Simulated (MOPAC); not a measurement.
## Run report: GeBrCl, frequency calculation

- system: GeBrCl
- method: PM6, closed shell (MOPAC 23.2.5)

The geometry was optimised with PM6.

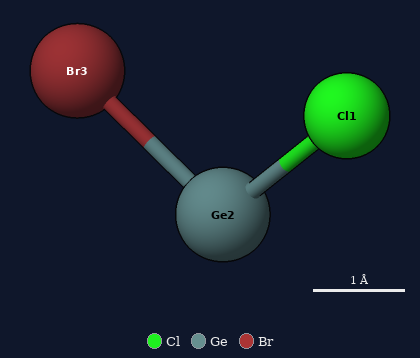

The input geometry (ball-and-stick view, seen at a tilt; atoms are numbered from 1 in the order of the input). Sticks mark near contacts. Bond lengths as drawn: Br–Ge 2.36 Å and Cl–Ge 2.17 Å.

### Key numbers

| quantity | value |
| --- | --- |
| outcome | converged |
| heat of formation | −23.70 kcal/mol |
| basis functions | 22 |
| zero-point energy | 0.001587 hartree |
| wavenumbers, lowest and highest | 109 and 360 cm⁻¹ |
| hardware | 1 thread of Arm Neoverse V2, 24 GiB of memory available, shared host |
| peak memory | 0.09 GiB |

MOPAC's energies along a path are heats of formation.

### The input (mol.mop)
```
PM6 THERMO FORCE AUX(PRECISION=9) THREADS=1
BrClGe

Cl     0.392711 +1     1.720040 +1     0.386330 +1
Ge    -0.815740 +1     0.104276 +1    -0.425561 +1
Br     0.420078 +1    -1.851651 +1     0.023707 +1
```

Command:
```bash
mopac mol.mop
```

### The program's output
```
MOPAC v23.2.5
PM6 CALCULATION RESULTS

 *  PM6        - The PM6 Hamiltonian to be used
 *  FORCE      - FORCE CALCULATION SPECIFIED
 *  THREADS=1  - MULTI-THREADING NOT USED
 *  AUX        - OUTPUT AUXILIARY INFORMATION
 *  THERMO     - THERMODYNAMIC QUANTITIES TO BE CALCULATED
PM6 THERMO FORCE AUX(PRECISION=9) THREADS=1
 BrClGe

   ATOM   CHEMICAL          X               Y               Z
  NUMBER   SYMBOL      (ANGSTROMS)     (ANGSTROMS)     (ANGSTROMS)

     1      Cl          0.39271100  *   1.72004000  *   0.38633000  *
     2      Ge         -0.81574000  *   0.10427600  *  -0.42556100  *
     3      Br          0.42007800  *  -1.85165100  *   0.02370700  *

          CARTESIAN COORDINATES

    NO.       ATOM           X           Y           Z

     1        Cl          0.3927      1.7200      0.3863
     2        Ge         -0.8157      0.1043     -0.4256
     3        Br          0.4201     -1.8517      0.0237

           Empirical Formula: Cl Ge Br  =     3 atoms

      MOLECULAR POINT GROUP   :   Cs

      RHF CALCULATION, NO. OF DOUBLY OCCUPIED LEVELS = 9

          HEAT OF FORMATION =     -23.695281 KCALS/MOLE

          CARTESIAN COORDINATE DERIVATIVES

   NUMBER  ATOM         X            Y            Z

     1      Cl      0.014218    -0.005652     0.000000
     2      Ge     -0.021067    -0.000022     0.000000
     3      Br      0.006850     0.005674     0.000000

 DIPOLE           X         Y         Z       TOTAL
 POINT-CHG.     2.676    -3.925     0.000     4.750
 HYBRID        -1.454     1.977     0.000     2.454
 SUM            1.223    -1.948     0.000     2.300

          GRADIENT NORM =   0.02751

          MOLECULAR WEIGHT =  187.95

          ROTATIONAL CONSTANTS IN CM(-1)

          A =    0.22230143   B =    0.04753505   C =    0.03916116

           PRINCIPAL MOMENTS OF INERTIA IN UNITS OF 10**(-40)*GRAM-CM**2

          A =      125.9225   B =      588.8866   C =      714.8091

          ORIENTATION OF MOLECULE IN FORCE CALCULATION

    NO.       ATOM         X         Y         Z

     1         Cl      -2.0192   -0.9691    0.0000
     2         Ge       0.1557   -0.9691    0.0000
     3         Br       0.7544    1.3104    0.0000

    FIRST DERIVATIVES WILL BE USED IN THE CALCULATION OF SECOND DERIVATIVES

          ESTIMATED TIME TO COMPLETE CALCULATION =        0.14 SECONDS

    FOR POINT-GROUP Cs   THERE ARE   2 UNIQUE SYMMETRY FUNCTIONS.

 STEP:   1 TIME =     0.01 SECS, INTEGRAL =      0.01 TIME LEFT: 172799.98
 STEP:   2 TIME =     0.01 SECS, INTEGRAL =      0.02 TIME LEFT: 172799.98
 STEP:   3 TIME =     0.00 SECS, INTEGRAL =      0.02 TIME LEFT: 172799.98
 STEP:   4 TIME =     0.01 SECS, INTEGRAL =      0.02 TIME LEFT: 172799.97
 STEP:   5 TIME =     0.00 SECS, INTEGRAL =      0.02 TIME LEFT: 172799.97
 STEP:   6 TIME =     0.00 SECS, INTEGRAL =      0.02 TIME LEFT: 172799.97
 STEP:   7 TIME =     0.01 SECS, INTEGRAL =      0.03 TIME LEFT: 172799.96
 STEP:   8 TIME =     0.00 SECS, INTEGRAL =      0.03 TIME LEFT: 172799.96
 STEP:   9 TIME =     0.01 SECS, INTEGRAL =      0.04 TIME LEFT: 172799.95

(To convert to Hartree/Bohr^2, multiply by (10^(-21) x N x a0^2)/(4.184 x 627.51) =  0.0642)

           FORCE MATRIX IN MILLIDYNES/ANGSTROM

                 Cl  1      Ge  2      Br  3
 ------------------------------------------
    Cl    1   1.838065
    Ge    2   1.791512   2.269858
    Br    3   0.149432   1.121419   1.172568

          HEAT OF FORMATION =     -23.695281 KCALS/MOLE

          ZERO POINT ENERGY       0.996 KCAL/MOL

           NORMAL COORDINATE ANALYSIS (Total motion = 1 Angstrom)

   Root No.       1         2         3

                 1 A'      2 A'      3 A'

                 109.0     227.2     360.3

           1    0.1757    0.0757    0.6675
           2    0.4964   -0.0364   -0.0036
           3    0.0000    0.0000   -0.0000
           4    0.1697    0.0676   -0.3286
           5   -0.1502    0.4804   -0.0017
           6   -0.0000    0.0000    0.0000
           7   -0.2321   -0.0950    0.0023
           8   -0.0838   -0.4203    0.0031
           9    0.0000    0.0000   -0.0000

           MASS-WEIGHTED COORDINATE ANALYSIS (NORMAL COORDINATES)

   Root No.       1         2         3

                 1 A'      2 A'      3 A'

                 109.0     227.2     360.3

           1    0.2437    0.0794    0.8175
           2    0.6885   -0.0382   -0.0044
           3   -0.0000   -0.0000   -0.0000
           4    0.3369    0.1015   -0.5758
           5   -0.2981    0.7217   -0.0030
           6    0.0000    0.0000    0.0000
           7   -0.4834   -0.1497    0.0043
           8   -0.1745   -0.6624    0.0058
           9    0.0000    0.0000   -0.0000

          DESCRIPTION OF VIBRATIONS

 VIBRATION          1    1A'         ATOM PAIR     ENERGY CONTRIBUTION    RADIAL
 FREQUENCY           109.02         Cl1 -- Ge2         +52.1% ( 83.4%)      0.9%
 TRANSITION DIPOLE   0.7588         Ge2 -- Br3         +47.9% ( 79.9%)      1.1%
 TRAVEL (Ang.)       0.1822
 REDUCED MASS       18.6379
 EFFECTIVE MASS     55.5611
 FORCE CONSTANT      0.1305

 VIBRATION          2    2A'         ATOM PAIR     ENERGY CONTRIBUTION    RADIAL
 FREQUENCY           227.23         Ge2 -- Br3         +76.9% ( 99.8%)     99.4%
 TRANSITION DIPOLE   6.8008         Cl1 -- Ge2         +23.1% ( 54.6%)      0.1%
 TRAVEL (Ang.)       0.0890
 REDUCED MASS       37.4683
 EFFECTIVE MASS     75.6463
 FORCE CONSTANT      1.1399

 VIBRATION          3    3A'         ATOM PAIR     ENERGY CONTRIBUTION    RADIAL
 FREQUENCY           360.28         Cl1 -- Ge2         +89.7% (100.0%)    100.0%
 TRANSITION DIPOLE   6.9269         Ge2 -- Br3         +10.3% ( 33.9%)      7.2%
 TRAVEL (Ang.)       0.0886
 REDUCED MASS       23.8184
 EFFECTIVE MASS     46.3467
 FORCE CONSTANT      1.8215

      SYMMETRY NUMBER FOR POINT-GROUP Cs  =  1

          SYSTEM IS A GROUND STATE

 BrClGe

          MOLECULE IS NOT LINEAR

          THERE ARE  3 GENUINE VIBRATIONS IN THIS SYSTEM
          THIS THERMODYNAMICS CALCULATION IS LIMITED TO
          MOLECULES WHICH HAVE NO INTERNAL ROTATIONS

                    CALCULATED THERMODYNAMIC PROPERTIES
                                          *
   TEMP. (K)   PARTITION FUNCTION   H.O.F.    ENTHALPY  HEAT CAPACITY ENTROPY
                                   KCAL/MOL   CAL/MOLE    CAL/K/MOL  CAL/K/MOL

 298.00  VIB.     0.4449D+01                   994.9618     5.2950     6.3052
         ROT.     0.2597D+06                   888.2803     2.9808    27.7560
         INT.     0.1156D+07                  1883.2421     8.2758    34.0612
         TRA.     0.2491D+28                  1480.4672     4.9680    41.5966
         TOT.                      -23.695    3363.7093    13.2438    75.6579

 200.00  VIB.     0.2470D+01                   502.5304     4.6545     4.3099
         ROT.     0.1428D+06                   596.1613     2.9808    26.5673
         INT.     0.3528D+06                  1098.6917     7.6353    30.8772
         TRA.     0.1370D+28                   993.6021     4.9680    39.6155
         TOT.                      -24.967    2092.2938    12.6033    70.4927

 210.00  VIB.     0.2631D+01                   549.5716     4.7520     4.5394
         ROT.     0.1536D+06                   625.9693     2.9808    26.7127
         INT.     0.4042D+06                  1175.5409     7.7328    31.2521
         TRA.     0.1474D+28                  1043.2822     4.9680    39.8579
         TOT.                      -24.840    2218.8232    12.7008    71.1100

 220.00  VIB.     0.2800D+01                   597.5381     4.8398     4.7625
         ROT.     0.1647D+06                   655.7774     2.9808    26.8514
         INT.     0.4614D+06                  1253.3155     7.8206    31.6139
         TRA.     0.1580D+28                  1092.9623     4.9680    40.0890
         TOT.                      -24.713    2346.2779    12.7886    71.7029

 230.00  VIB.     0.2979D+01                   646.3389     4.9190     4.9794
         ROT.     0.1761D+06                   685.5855     2.9808    26.9839
         INT.     0.5246D+06                  1331.9243     7.8998    31.9633
         TRA.     0.1689D+28                  1142.6424     4.9680    40.3098
         TOT.                      -24.584    2474.5668    12.8678    72.2732

 240.00  VIB.     0.3167D+01                   695.8932     4.9907     5.1903
         ROT.     0.1877D+06                   715.3935     2.9808    27.1108
         INT.     0.5945D+06                  1411.2867     7.9715    32.3011
         TRA.     0.1800D+28                  1192.3226     4.9680    40.5213
         TOT.                      -24.455    2603.6092    12.9395    72.8224

 250.00  VIB.     0.3364D+01                   746.1296     5.0556     5.3954
         ROT.     0.1996D+06                   745.2016     2.9808    27.2325
         INT.     0.6714D+06                  1491.3312     8.0364    32.6278
         TRA.     0.1914D+28                  1242.0027     4.9680    40.7241
         TOT.                      -24.326    2733.3339    13.0044    73.3519

 260.00  VIB.     0.3571D+01                   796.9849     5.1145     5.5948
         ROT.     0.2117D+06                   775.0097     2.9808    27.3494
         INT.     0.7559D+06                  1571.9946     8.0954    32.9442
         TRA.     0.2030D+28                  1291.6828     4.9680    40.9189
         TOT.                      -24.195    2863.6774    13.0634    73.8631

 270.00  VIB.     0.3788D+01                   848.4030     5.1682     5.7889
         ROT.     0.2240D+06                   804.8177     2.9808    27.4619
         INT.     0.8485D+06                  1653.2207     8.1490    33.2507
         TRA.     0.2148D+28                  1341.3629     4.9680    41.1064
         TOT.                      -24.064    2994.5836    13.1170    74.3572

 280.00  VIB.     0.4015D+01                   900.3337     5.2172     5.9777
         ROT.     0.2365D+06                   834.6258     2.9808    27.5703
         INT.     0.9497D+06                  1734.9595     8.1980    33.5480
         TRA.     0.2269D+28                  1391.0430     4.9680    41.2871
         TOT.                      -23.933    3126.0025    13.1660    74.8351

 290.00  VIB.     0.4252D+01                   952.7326     5.2619     6.1616
         ROT.     0.2493D+06                   864.4339     2.9808    27.6749
         INT.     0.1060D+07                  1817.1664     8.2427    33.8365
         TRA.     0.2391D+28                  1440.7231     4.9680    41.4614
         TOT.                      -23.801    3257.8895    13.2107    75.2979

 300.00  VIB.     0.4500D+01                  1005.5598     5.3029     6.3407
         ROT.     0.2623D+06                   894.2419     2.9808    27.7759
         INT.     0.1180D+07                  1899.8017     8.2837    34.1166
         TRA.     0.2516D+28                  1490.4032     4.9680    41.6299
         TOT.                      -23.669    3390.2049    13.2517    75.7465

 310.00  VIB.     0.4758D+01                  1058.7798     5.3405     6.5152
         ROT.     0.2756D+06                   924.0500     2.9808    27.8737
         INT.     0.1311D+07                  1982.8298     8.3214    34.3888
         TRA.     0.2643D+28                  1540.0833     4.9680    41.7928
         TOT.                      -23.536    3522.9131    13.2894    76.1816

 320.00  VIB.     0.5027D+01                  1112.3607     5.3751     6.6853
         ROT.     0.2890D+06                   953.8580     2.9808    27.9683
         INT.     0.1453D+07                  2066.2187     8.3560    34.6536
         TRA.     0.2772D+28                  1589.7634     4.9680    41.9505
         TOT.                      -23.403    3655.9821    13.3240    76.6041

 330.00  VIB.     0.5308D+01                  1166.2737     5.4070     6.8512
         ROT.     0.3027D+06                   983.6661     2.9808    28.0600
         INT.     0.1606D+07                  2149.9398     8.3878    34.9112
         TRA.     0.2903D+28                  1639.4435     4.9680    42.1034
         TOT.                      -23.270    3789.3833    13.3558    77.0146

 340.00  VIB.     0.5600D+01                  1220.4931     5.4365     7.0130
         ROT.     0.3165D+06                  1013.4742     2.9808    28.1490
         INT.     0.1772D+07                  2233.9672     8.4173    35.1621
         TRA.     0.3036D+28                  1689.1236     4.9680    42.2517
         TOT.                      -23.136    3923.0909    13.3853    77.4137

 350.00  VIB.     0.5903D+01                  1274.9954     5.4637     7.1710
         ROT.     0.3306D+06                  1043.2822     2.9808    28.2354
         INT.     0.1951D+07                  2318.2777     8.4445    35.4065
         TRA.     0.3171D+28                  1738.8037     4.9680    42.3957
         TOT.                      -23.002    4057.0814    13.4125    77.8021

 360.00  VIB.     0.6218D+01                  1329.7597     5.4889     7.3253
         ROT.     0.3449D+06                  1073.0903     2.9808    28.3194
         INT.     0.2144D+07                  2402.8500     8.4697    35.6447
         TRA.     0.3308D+28                  1788.4838     4.9680    42.5357
         TOT.                      -22.868    4191.3339    13.4377    78.1804

 370.00  VIB.     0.6545D+01                  1384.7669     5.5123     7.4760
         ROT.     0.3593D+06                  1102.8984     2.9808    28.4011
         INT.     0.2352D+07                  2487.6652     8.4931    35.8771
         TRA.     0.3446D+28                  1838.1639     4.9680    42.6718
         TOT.                      -22.733    4325.8292    13.4611    78.5489

 380.00  VIB.     0.6884D+01                  1439.9995     5.5340     7.6233
         ROT.     0.3740D+06                  1132.7064     2.9808    28.4806
         INT.     0.2575D+07                  2572.7060     8.5148    36.1039
         TRA.     0.3587D+28                  1887.8440     4.9680    42.8043
         TOT.                      -22.598    4460.5500    13.4828    78.9081

 390.00  VIB.     0.7236D+01                  1495.4419     5.5542     7.7673
         ROT.     0.3888D+06                  1162.5145     2.9808    28.5580
         INT.     0.2814D+07                  2657.9564     8.5350    36.3253
         TRA.     0.3729D+28                  1937.5242     4.9680    42.9333
         TOT.                      -22.464    4595.4805    13.5031    79.2586

 400.00  VIB.     0.7601D+01                  1551.0797     5.5731     7.9082
         ROT.     0.4039D+06                  1192.3226     2.9808    28.6334
         INT.     0.3070D+07                  2743.4022     8.5539    36.5416
         TRA.     0.3874D+28                  1987.2043     4.9680    43.0591
         TOT.                      -22.328    4730.6065    13.5219    79.6007

   *: NOTE: HEATS OF FORMATION ARE RELATIVE TO THE
            ELEMENTS IN THEIR STANDARD STATE AT 298K
              (=  Standard Enthalpy of Formation).

            Hvib:  Zero-point energy is not included.
                   frequencies of less than zero cm-1 are not included.
            Hrot = (3/2)RT
            Htra = (3/2)RT + pV = (5/2)RT

            Heat capacity is Cp, not Cv

           FORCE CONSTANT IN CARTESIAN COORDINATES (Millidynes/A)

    ATOM   CHEMICAL       X               Y               Z
   NUMBER   SYMBOL  FORCE CONSTANT  FORCE CONSTANT  FORCE CONSTANT

      1      Cl        1.833300        0.119137        0.000374
      2      Ge        1.921618        1.195306        0.003655
      3      Br        0.185180        1.083652        0.000762

 *                    *
 * JOB ENDED NORMALLY *
 *                    *

 TOTAL JOB TIME:             0.05 SECONDS

 == MOPAC DONE ==
```

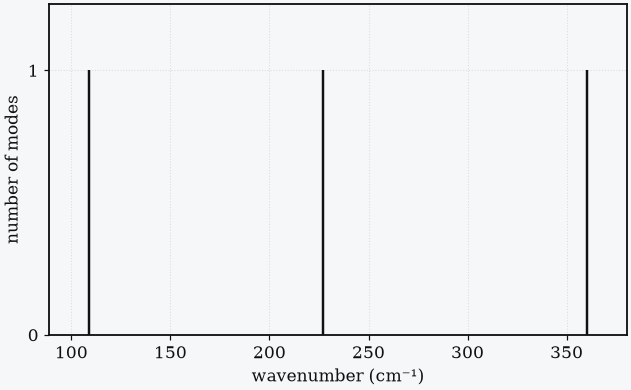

Harmonic vibrational wavenumbers from the force constants; neighbouring modes closer than 3 cm⁻¹ are counted in one stick. 3 modes from 109 to 360 cm⁻¹, none imaginary.
